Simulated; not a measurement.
# The potential across 1T-BiSI under bismuthene

1T-BiSI under bismuthene between vacuum on both sides (PBE-D3(BJ), 12 × 12 k-points in the plane). The curve is the electrostatic potential energy of an electron, averaged over planes parallel to the surface; zero is the Fermi level.

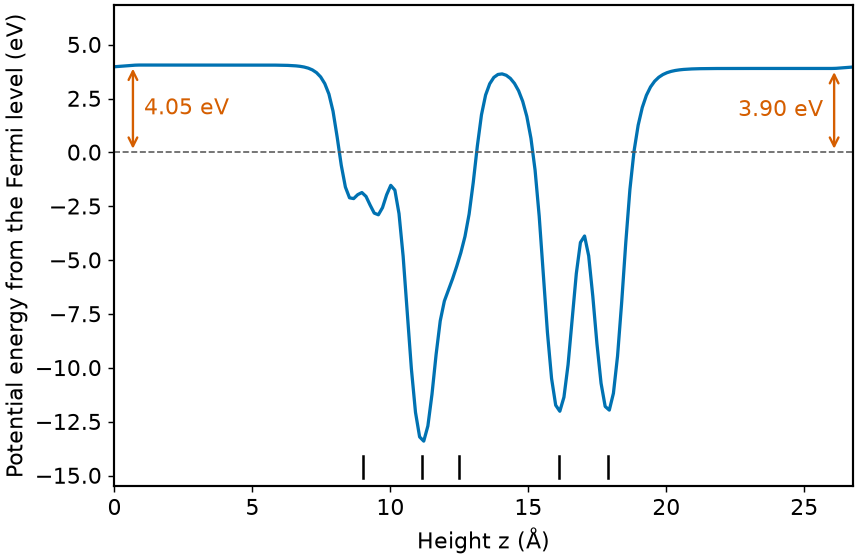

Away from the layers the potential is flat, and its height above the Fermi level is the work function: 3.90 eV on the upper face and 4.05 eV on the lower one. The difference of 0.15 eV is the step that the slab's dipole makes between its two sides. The ticks at the foot mark the five atomic layers, 8.9 Å from the first to the last. Near the atoms the curve depends on how their cores are smoothed; only its flat parts count here. Both sheets share one cell in the plane, so at least one of them is strained.

Values given without a source come from calculations.

The run (SCF, bands and DOS, PBE-D3(BJ), Bi3SI, 5 atoms, k-mesh 12×12×1, cutoff 420 eV) took 11 s on 4 threads of AMD EPYC 9R45 (Zen 5), shared host.
